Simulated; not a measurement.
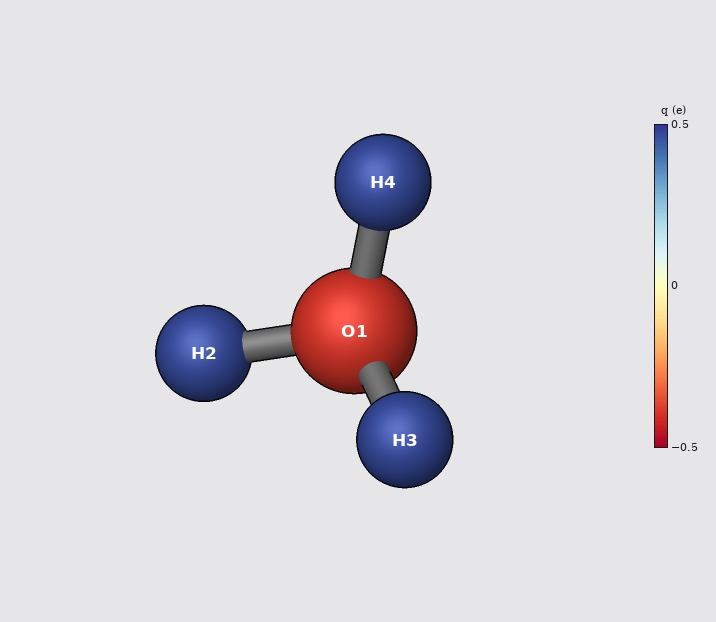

Atoms are coloured by their Mulliken charges. Charge +1, singlet. The geometry was computed by an optimisation with PBE0-D4/def2-TZVP. No frequency run is at hand to confirm it as a minimum. Properties computed with RKS PBE0-D4/def2-TZVP.

Give the Mulliken charges atom by atom.

```csv
atom,value (e)
O1,−0.39
H2,0.46
H3,0.46
H4,0.46
```

Mulliken values depend strongly on the basis set and can even reverse the polarity of a bond.

The PBE0-D4/def2-TZVP relaxation behind this (4 atoms in its input) took 1.6 s (wall time) on 2 threads (processor not recorded). The program was a development build.
